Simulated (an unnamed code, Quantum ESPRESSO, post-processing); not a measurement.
# Re(0001), 4 layers, one monolayer of S on fcc sites: capacitance across a vacuum gap, part 4 of 6

How does the Fermi level of Re(0001), 4 layers, one monolayer of S on fcc sites move as charge is added against a counter-electrode?

Quantum ESPRESSO 7.5; plane-wave DFT, PBE, GBRV ultrasoft pseudopotentials; geometry by the unnamed code with PAW datasets.

So far. Step 7 (SCF with pw.x: charge 0.0198 e): The electrode's potential over the Fermi level goes from 5.943 to 7.572 eV, the far face's from 5.082 to 5.088 eV.

## Step 8: Ground state: charge 0.0396 e

The input, q5.in:

```
&control
  prefix = 'q5'
  outdir = './out'
  pseudo_dir = './pseudo'
  calculation = 'scf'
  tprnfor = .true.
/
&system
  ibrav = 0
  nat = 5
  ntyp = 2
  ecutwfc = 40
  ecutrho = 200
  occupations = 'smearing'
  smearing = 'mv'
  degauss = 0.02
  assume_isolated = 'esm'
  esm_bc = 'bc3'
  tot_charge = 0.0396
/
&electrons
  conv_thr = 1e-08
  mixing_beta = 0.4
  electron_maxstep = 120
  mixing_mode = 'local-TF'
  startingpot = 'file'
/
ATOMIC_SPECIES
  Re  186.2070  re_pbe_v1.2.uspp.F.UPF
  S   32.0600  s_pbe_v1.4.uspp.F.UPF
CELL_PARAMETERS angstrom
  2.75999999997399 0.00000000000000 0.00000000000000
  1.37999999998699 2.39023011442253 0.00000000000000
  0.00000000000000 0.00000000000000 24.68610000000000
ATOMIC_POSITIONS crystal
  Re  0.666666666667 0.666666666667 -0.132045654187
  Re  -0.000000000000 -0.000000000000 -0.041764078687
  Re  0.666666666667 0.666666666667 0.048762137712
  Re  -0.000000000000 -0.000000000000 0.142826492275
  S   0.333333333333 0.333333333333 0.212917075756
K_POINTS automatic
  12 12 1 0 0 0
```

Run with:

```sh
> cp -r out/q4.save out/q5.save
> OMP_NUM_THREADS=1 mpirun -n 4 pw.x -nk 4 -in q5.in > q5.out
```

Output:

```text
[banner, memory and clock lines left out]
Program PWSCF v.7.5 starts
[...]
Message from routine setup:
[...]
number of electrons       =        65.96
     number of Kohn-Sham states=           40
     kinetic-energy cutoff     =      40.0000  Ry
     charge density cutoff     =     200.0000  Ry
[...]
number of k points=    19  Marzari-Vanderbilt smearing, width (Ry)=  0.0200
[...]
Dense  grid:    52571 G-vectors     FFT dimensions: (  24,  24, 216)
[...]
The initial density is read from file :
[...]
negative rho (up, down):  5.319E-01 0.000E+00
     Starting wfcs are   56 randomized atomic wfcs
[...]
negative rho (up, down):  5.310E-01 0.000E+00
[...]
estimated scf accuracy    <       4.88338817 Ry
[...]
negative rho (up, down):  5.316E-01 0.000E+00
[...]
estimated scf accuracy    <       1.25690753 Ry
[...]
negative rho (up, down):  5.325E-01 0.000E+00
[...]
estimated scf accuracy    <       0.06763227 Ry
[...]
negative rho (up, down):  5.331E-01 0.000E+00
[...]
estimated scf accuracy    <       0.02980592 Ry
[...]
negative rho (up, down):  5.326E-01 0.000E+00
[...]
estimated scf accuracy    <       0.08642723 Ry
[...]
negative rho (up, down):  5.322E-01 0.000E+00
[...]
estimated scf accuracy    <       0.01111745 Ry
[...]
negative rho (up, down):  5.321E-01 0.000E+00
[...]
estimated scf accuracy    <       0.04496042 Ry
[...]
negative rho (up, down):  5.321E-01 0.000E+00
[...]
estimated scf accuracy    <       0.02887958 Ry
[...]
negative rho (up, down):  5.319E-01 0.000E+00
[...]
estimated scf accuracy    <       0.02121783 Ry
[...]
negative rho (up, down):  5.317E-01 0.000E+00
[...]
estimated scf accuracy    <       0.01597619 Ry
[...]
negative rho (up, down):  5.322E-01 0.000E+00
[...]
estimated scf accuracy    <       0.00134791 Ry
[...]
negative rho (up, down):  5.317E-01 0.000E+00
[...]
estimated scf accuracy    <       0.00150267 Ry
[...]
negative rho (up, down):  5.319E-01 0.000E+00
[...]
estimated scf accuracy    <       0.00054129 Ry
[...]
negative rho (up, down):  5.318E-01 0.000E+00
[...]
estimated scf accuracy    <       0.00072670 Ry
[...]
negative rho (up, down):  5.317E-01 0.000E+00
[...]
estimated scf accuracy    <       0.00017919 Ry
[...]
negative rho (up, down):  5.317E-01 0.000E+00
[...]
estimated scf accuracy    <       0.00204730 Ry
[...]
negative rho (up, down):  5.317E-01 0.000E+00
[...]
estimated scf accuracy    <       0.00013488 Ry
[...]
negative rho (up, down):  5.318E-01 0.000E+00
[...]
estimated scf accuracy    <       0.00026919 Ry
[...]
negative rho (up, down):  5.318E-01 0.000E+00
[...]
estimated scf accuracy    <       0.00018583 Ry
[...]
negative rho (up, down):  5.319E-01 0.000E+00
[...]
estimated scf accuracy    <       0.00026766 Ry
[...]
negative rho (up, down):  5.320E-01 0.000E+00
[...]
estimated scf accuracy    <       0.00007063 Ry
[...]
negative rho (up, down):  5.321E-01 0.000E+00
[...]
estimated scf accuracy    <       0.00009660 Ry
[...]
negative rho (up, down):  5.320E-01 0.000E+00
[...]
estimated scf accuracy    <       0.00000935 Ry
[...]
negative rho (up, down):  5.320E-01 0.000E+00
[...]
estimated scf accuracy    <       0.00000131 Ry
[...]
negative rho (up, down):  5.320E-01 0.000E+00
[...]
estimated scf accuracy    <       0.00000186 Ry
[...]
negative rho (up, down):  5.321E-01 0.000E+00
[...]
estimated scf accuracy    <       0.00000080 Ry
[...]
negative rho (up, down):  5.320E-01 0.000E+00
[...]
estimated scf accuracy    <       0.00000122 Ry
[...]
negative rho (up, down):  5.321E-01 0.000E+00
[...]
estimated scf accuracy    <       0.00000014 Ry
[...]
negative rho (up, down):  5.321E-01 0.000E+00
[...]
estimated scf accuracy    <       0.00000012 Ry
[...]
negative rho (up, down):  5.321E-01 0.000E+00
[...]
estimated scf accuracy    <       0.00000002 Ry
[...]
negative rho (up, down):  5.321E-01 0.000E+00
[...]
estimated scf accuracy    <       0.00000002 Ry
[...]
negative rho (up, down):  5.321E-01 0.000E+00
[...]
the Fermi energy is   -10.8518 ev
!    total energy              =    -786.60922319 Ry
     estimated scf accuracy    <          9.4E-09 Ry
     smearing contrib. (-TS)   =      -0.00146351 Ry
     internal energy E=F+TS    =    -786.60775969 Ry
[...]
one-electron contribution =  -88880.10370798 Ry
     hartree contribution      =   44402.14839187 Ry
     xc contribution           =    -218.80614136 Ry
     ewald contribution        =   43910.15369778 Ry
     convergence has been achieved in  32 iterations
     negative rho (up, down):  5.321E-01 0.000E+00
[...]
Total force =     0.033883     Total SCF correction =     0.000848
[...]
```

This step gave:

| Quantity | Value |
| --- | --- |
| Fermi energy | -10.85 eV |
| vacuum line at the lower end of the cell, over the Fermi level | 5.075 eV |
| slope of the potential above | 1.085 eV/Å |
| vacuum line at the upper end of the cell, over the Fermi level | 10.85 eV |

The electrode's potential over the Fermi level goes from 7.572 to 10.852 eV, the far face's from 5.088 to 5.075 eV.

Gauss's law asks for a slope of 180.95 q/A = 1.086 eV/Å in the gap; the run gives 1.085.

Each curve counts from the Fermi level of its own run.

The potential energy (potential at -0.0198 e) oscillates, so the rows of the table below give means over windows of 2.29 Å about each position, cut where the curve ends. Its maxima inside the range that stand out by 2 % of the span (Å: eV): -2.2: -2.22, 0.1: -2.21, 2.4: -1.64, 4.5: -7.12, 7.2: 3.72. Its minima: -3.1: -14.5, -1.1: -14.7, 1.4: -14.7, 3.8: -15.6, 5.3: -20.5.

The runs together. Potential energy against z; means over each step:

```
 z (Å)  potential at -0.0198 e (eV)  potential at -0.0099 e (eV)  potential at 0 e (eV)  potential at 0.0099 e (eV)  potential at 0.0198 e (eV)  potential at 0.0396 e (eV)
-11.20                         5.08                         5.09                   5.08                        5.08                        5.09                        5.07
 -8.91                         5.08                         5.09                   5.08                        5.08                        5.09                        5.07
 -6.62                         5.03                         5.03                   5.03                        5.03                        5.03                        5.02
 -4.33                        -3.33                        -3.33                  -3.34                       -3.34                       -3.33                       -3.35
 -2.04                        -9.98                        -9.98                  -9.98                       -9.98                       -9.98                       -9.99
  0.25                        -9.95                        -9.95                  -9.95                       -9.95                       -9.95                       -9.96
  2.54                        -9.62                        -9.62                  -9.62                       -9.62                       -9.62                       -9.63
  4.83                        -12.9                        -12.9                  -12.9                       -12.9                       -12.9                       -12.9
  7.12                         2.91                         3.14                   3.37                        3.61                        3.85                        4.35
  9.41                         2.69                         3.50                   4.32                        5.15                        5.98                        7.67
 11.70                         1.62                         2.96                   4.32                        5.68                        7.06                        9.82
```

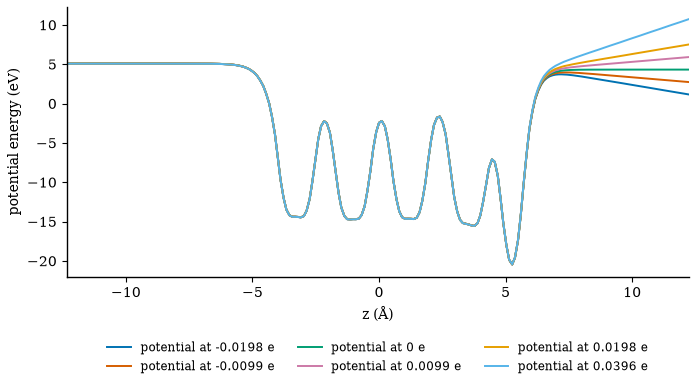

Potential energy, plotted against z.

## Step 9: Potential against charge, and the capacitance

This step gave:

```
mean capacitance (straight-line fit) : 1.479 μF/cm²
effective gap ε₀/C                   : 5.985 Å
```

Table of electrode's potential less the Fermi level by charge of the slab:

```
charge of the slab (1e13 e/cm²)  electrode's potential less the Fermi level (eV)
                          -3.00                                             1.10
                          -1.50                                             2.71
                           0.00                                             4.32
                           1.50                                             5.94
                           3.00                                             7.57
                           6.00                                             10.9
```

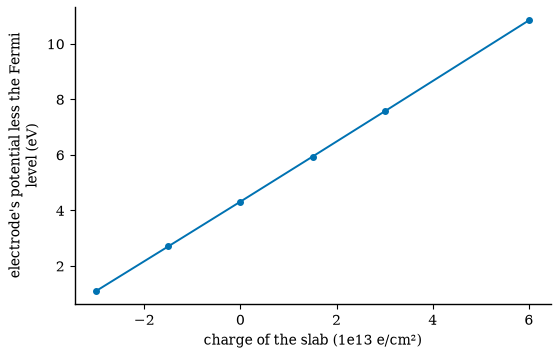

Electrode's potential less the Fermi level against charge of the slab.

Table of differential capacitance by charge of the slab:

| charge of the slab (1e13 e/cm²) | differential capacitance (μF/cm²) |
| --- | --- |
| -2.25 | 1.50 |
| -0.75 | 1.49 |
| 0.75 | 1.48 |
| 2.25 | 1.48 |
| 4.50 | 1.47 |

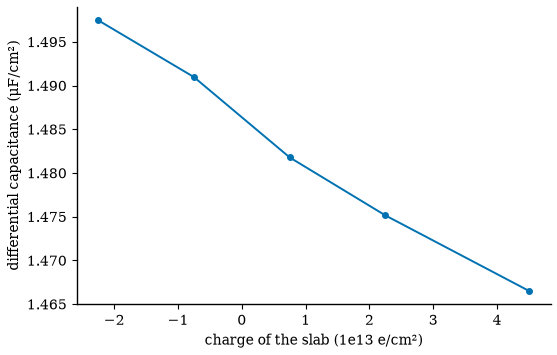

Differential capacitance, plotted against charge of the slab.

## Step 10: SCF with pw.x: constant Fermi level -5.0 eV

GC-SCF turns the question round: the Fermi level is set (gcscf_mu, against the electrode) and the charge is found.

mu0.in, as its differences from the input of step 8:

```diff
@@ -1,3 +1,3 @@
 &control
-  prefix = 'q5'
+  prefix = 'mu0'
   outdir = './out'
@@ -18,10 +18,14 @@
   esm_bc = 'bc3'
-  tot_charge = 0.0396
+  lgcscf = .true.
+  gcscf_mu = -5.0
+  gcscf_conv_thr = 0.001
 /
 &electrons
-  conv_thr = 1e-08
-  mixing_beta = 0.4
-  electron_maxstep = 120
-  mixing_mode = 'local-TF'
-  startingpot = 'file'
+  conv_thr = 1e-09
+  mixing_beta = 0.2
+  electron_maxstep = 160
+  mixing_mode = 'TF'
+  diagonalization = 'rmm-davidson'
+  diago_rmm_conv = .false.
+  diago_full_acc = .true.
 /
```

Run with:

```sh
> OMP_NUM_THREADS=1 mpirun -n 4 pw.x -nk 4 -in mu0.in > mu0.out
```

Output:

```text
[banner, memory and clock lines left out]
Program PWSCF v.7.5 starts

          URL

     Message from routine iosys:
     eigenvalues have to be converged: diago_rmm_conv=.TRUE.
     Message from routine setup:
     using ibrav=0 with symmetry is DISCOURAGED, use correct ibrav instead

     G-vector sticks info

     bravais-lattice index     =            0
     lattice parameter (alat)  =       5.2156  a.u.
     unit-cell volume          =    1099.0005 (a.u.)^3
     number of atoms/cell      =            5
     number of atomic types    =            2
     number of electrons       =        66.00
     number of Kohn-Sham states=           40
     kinetic-energy cutoff     =      40.0000  Ry
     charge density cutoff     =     200.0000  Ry
     scf convergence threshold =      1.0E-09
     mixing beta               =       0.2000
     number of iterations used =            8  TF        mixing
     Exchange-correlation=  SLA  PW   PBX  PBC
                           (   1   4   3   4   0   0   0)

     Effective Screening Medium Method
     Boundary Conditions: Vacuum-Slab-Metal
     total charge in unit cell        =   0.0000
     grid points for fit at edges     =        4

     >>>>> Grand-Canonical SCF is activated <<<<<
     Initial Total Charge  =     0.000000 e
     Target Fermi Energy   =    -5.000000 eV
     Thr. of Fermi Energy  =     0.001000 eV
     Wave-shift of Kerker  =     0.400000 bohr^-1
     Wave-shift of Hartree =     1.500000 bohr^-1
     Mixing Rate of Fermi  =     0.050000

     celldm(1)=   5.215644  celldm(2)=   0.000000  celldm(3)=   0.000000
     celldm(4)=   0.000000  celldm(5)=   0.000000  celldm(6)=   0.000000

     crystal axes: (cart. coord. in units of alat)
               a(1) = (   1.000000   0.000000   0.000000 )
               a(2) = (   0.500000   0.866025   0.000000 )
               a(3) = (   0.000000   0.000000   8.944239 )

     reciprocal axes: (cart. coord. in units 2 pi/alat)
               b(1) = (  1.000000 -0.577350  0.000000 )
               b(2) = (  0.000000  1.154701  0.000000 )
               b(3) = (  0.000000  0.000000  0.111804 )

     PseudoPot. # 1 for Re read from file:
     ./pseudo/re_pbe_v1.2.uspp.F.UPF
     Pseudo is Ultrasoft + core correction, Zval = 15.0
     Generated by new atomic code, or converted to UPF format
     Using radial grid of  981 points,  8 beta functions with:
                l(1) =   0
                l(2) =   0
                l(3) =   1
                l(4) =   1
                l(5) =   2
                l(6) =   2
                l(7) =   3
                l(8) =   3
     Q(r) pseudized with  8 coefficients,  rinner =    1.150   1.150   1.150
                                                       1.150   1.150   1.150
                                                       1.150

[...]
5        S      tau(   5) = (   0.5000000   0.2886751   1.9043812  )

     number of k points=    19  Marzari-Vanderbilt smearing, width (Ry)=  0.0200
                       cart. coord. in units 2pi/alat
        k(    1) = (   0.0000000   0.0000000   0.0000000), wk =   0.0138889
        k(    2) = (   0.0000000   0.0962250   0.0000000), wk =   0.0833333
        k(    3) = (   0.0000000   0.1924501   0.0000000), wk =   0.0833333
        k(    4) = (   0.0000000   0.2886751   0.0000000), wk =   0.0833333
        k(    5) = (   0.0000000   0.3849002   0.0000000), wk =   0.0833333
        k(    6) = (   0.0000000   0.4811252   0.0000000), wk =   0.0833333
        k(    7) = (   0.0000000  -0.5773503   0.0000000), wk =   0.0416667
        k(    8) = (   0.0833333   0.1443376   0.0000000), wk =   0.0833333
        k(    9) = (   0.0833333   0.2405626   0.0000000), wk =   0.1666667
        k(   10) = (   0.0833333   0.3367877   0.0000000), wk =   0.1666667
        k(   11) = (   0.0833333   0.4330127   0.0000000), wk =   0.1666667
        k(   12) = (   0.0833333  -0.6254628   0.0000000), wk =   0.1666667
        k(   13) = (   0.1666667   0.2886751   0.0000000), wk =   0.0833333
        k(   14) = (   0.1666667   0.3849002   0.0000000), wk =   0.1666667
        k(   15) = (   0.1666667  -0.6735753   0.0000000), wk =   0.1666667
        k(   16) = (   0.1666667  -0.5773503   0.0000000), wk =   0.0833333
        k(   17) = (   0.2500000  -0.7216878   0.0000000), wk =   0.0833333
        k(   18) = (   0.2500000  -0.6254628   0.0000000), wk =   0.1666667
        k(   19) = (   0.3333333  -0.5773503   0.0000000), wk =   0.0277778

     Dense  grid:    52571 G-vectors     FFT dimensions: (  24,  24, 216)

     Smooth grid:    37675 G-vectors     FFT dimensions: (  24,  24, 192)

     Initial potential from superposition of free atoms

     starting charge      63.9998, renormalised to      66.0000

     negative rho (up, down):  5.210E-01 0.000E+00
     Starting wfcs are   56 randomized atomic wfcs

     Self-consistent Calculation

     iteration #  1     ecut=    40.00 Ry     beta= 0.20
     Davidson diagonalization with overlap
     ethr =  1.00E-05,  avg # of iterations =104.8

     negative rho (up, down):  5.173E-01 0.000E+00

     total energy              =    -752.29655733 Ry
     estimated scf accuracy    <       7.27534518 Ry

     total charge of GC-SCF    =      -0.04860718 e
     the Fermi energy          =     -21.46017395 eV
                        (error :      16.46017395 eV)

     iteration #  2     ecut=    40.00 Ry     beta= 0.20
     Davidson diagonalization with overlap
     c_bands:  1 eigenvalues not converged
     ethr =  1.00E-05,  avg # of iterations =152.9

     negative rho (up, down):  5.230E-01 0.000E+00

     total energy              =    -778.70684930 Ry
     estimated scf accuracy    <       9.29288524 Ry

     total charge of GC-SCF    =      -0.02867275 e
     the Fermi energy          =      10.79869582 eV
                        (error :      15.79869582 eV)

     iteration #  3     ecut=    40.00 Ry     beta= 0.20
     RMM-DIIS diagonalization

 %%%%%%%%%%%%%%%%%%%%%%%%%%%%%%%%%%%%%%%%%%%%%%%%%%%%%%%%%%%%%%%%%%%%%%%%%%%%%%
     Error in routine c_bands (1):
     too many bands are not converged
 %%%%%%%%%%%%%%%%%%%%%%%%%%%%%%%%%%%%%%%%%%%%%%%%%%%%%%%%%%%%%%%%%%%%%%%%%%%%%%

     stopping ...
[the rest left out]
```

The program stopped the run after its cycles had begun.

The message: “c_bands (1): too many bands are not converged”. The eigensolver gave up; a looser start, smaller mixing or the cg solver usually get past it.

(Part 4 of 6 ends here.)

[Logs are printed without paths, hosts, clocks, repeated set-up lines and the standing remarks that a program may print on its own settings, such as how far it seeks lower states.]

[Hosts, paths, dates, database ids (printed as entryN), source tags and the programs' standing remarks are cut or masked in the printed files.]

[Maps of the electrostatic potential energy from the unnamed code leave out the sawtooth potential of an applied field or a dipole correction, so their vacuum need not be flat; planar profiles and work functions include it.]
